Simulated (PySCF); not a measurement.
# C$_{3}$H$_{2}$Cl$_{4}$OSi (SMILES O=C=C(Cl)[SiH2]C(Cl)(Cl)Cl): what the fields show

Input file:

```
{"job": {"kind": "nmr", "xc": "PBE0", "basis": "pcSseg-1"}, "charge": 0, "multiplicity": 1}
O     -1.484661     2.148504    -1.264764
C     -1.510085     1.064278    -0.864625
C     -1.468186    -0.148508    -0.398730
Cl    -2.905604    -1.147582    -0.486464
Si     0.008019    -0.983447     0.404785
C      1.446976     0.309122     0.306025
Cl     1.009620     1.790402     1.179900
Cl     2.910623    -0.371811     1.030205
Cl     1.785530     0.724311    -1.386137
H     -0.224333    -1.238988     1.823143
H      0.437526    -2.143610    -0.369301
```

Run with:

```sh
OMP_NUM_THREADS=1 python probes_run.py task.json out
```

Geometry: GFN2-xTB.

Method: PBE0/pcSseg-1, SCF density, gas phase, non-relativistic (PySCF 2.14.0).

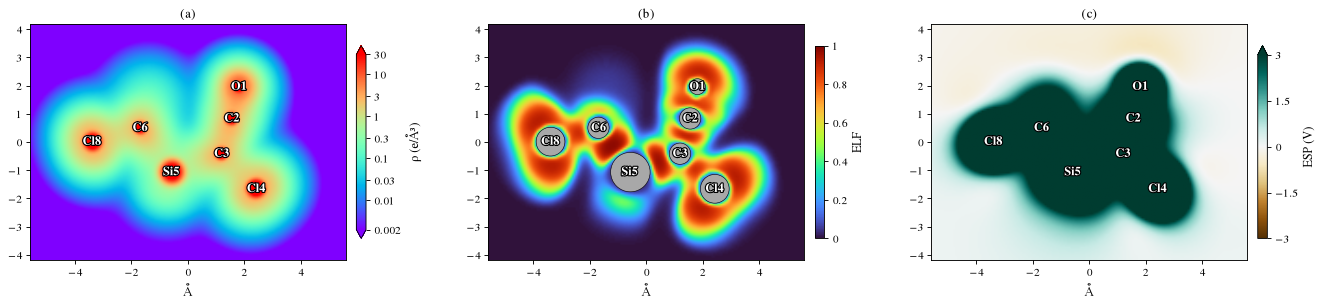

Figure 1. (a) electron density; (b) electron localisation function; (c) molecular electrostatic potential on the plane of atoms C2, C3 and Si5. Grey discs cover the atomic cores in the ELF map.

Read the bonding off the picture.

- Atoms in the plane: O, C, Cl and Si.
- C–O (1.16 Å): the density is about 3.7 e/Å³ at the midpoint; the ELF peaks at about 0.85 between the atoms; a multiple bond.
- C–C (1.30 Å): the density is about 2.3 e/Å³ at the midpoint; the ELF peaks at about 0.90 between the atoms: a short, multiple covalent bond.
- C–Cl (1.75 Å): the density is about 1.3 e/Å³ at the midpoint; the ELF peaks at about 0.90 between the atoms: a shared electron pair.
- C–Si (1.88 Å): ρ at the midpoint is about 0.9 e/Å³; the ELF peaks at about 0.95 between the atoms (a covalent bond).
- C–Si (1.94 Å): the density is about 0.9 e/Å³ at the midpoint; the ELF peaks at about 1 between the atoms: a covalent bond.
- The ELF also peaks beside Cl4, Cl8 and O1, away from the bonds: lone-pair regions.
- In this plane, outside the dense part of the molecule, the potential is most negative (−0.6 V) near O1.

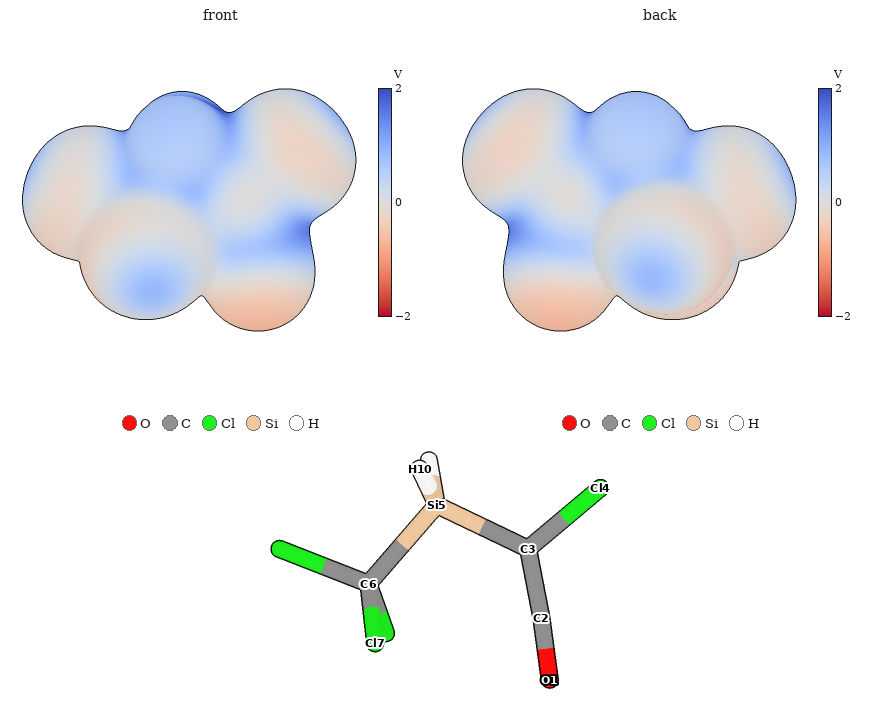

Figure 2. The molecular electrostatic potential painted on the density surface at 0.002 e/bohr³, seen from the front and from behind; red is negative and blue positive. The bare structure is drawn below in the same view.

Describe the electrostatic potential map.

The most negative region (about −0.6 V) lies over O1, the most positive (about +1.7 V) over Si5. Cl4 shows a σ-hole: about +0.9 V at the tip opposite its bond, against about −0.1 V on its flanks. Cl7 shows a σ-hole: about +0.8 V at the tip opposite its bond, against about −0.1 V on its flanks. Cl8 shows a σ-hole: about +0.9 V at the tip opposite its bond, against about −0.1 V on its flanks. Cl9 shows a σ-hole: about +0.8 V at the tip opposite its bond, against about −0.1 V on its flanks.

How polar is the molecule by this calculation?

Its dipole moment is 1.57 D.

Time and hardware: the PBE0/pcSseg-1 NMR shielding run behind this (11 atoms in its input) took 47 s of wall time on one thread of Arm Neoverse V2, with a peak memory of 0.89 GiB. The host was shared with other jobs, which can slow a run.
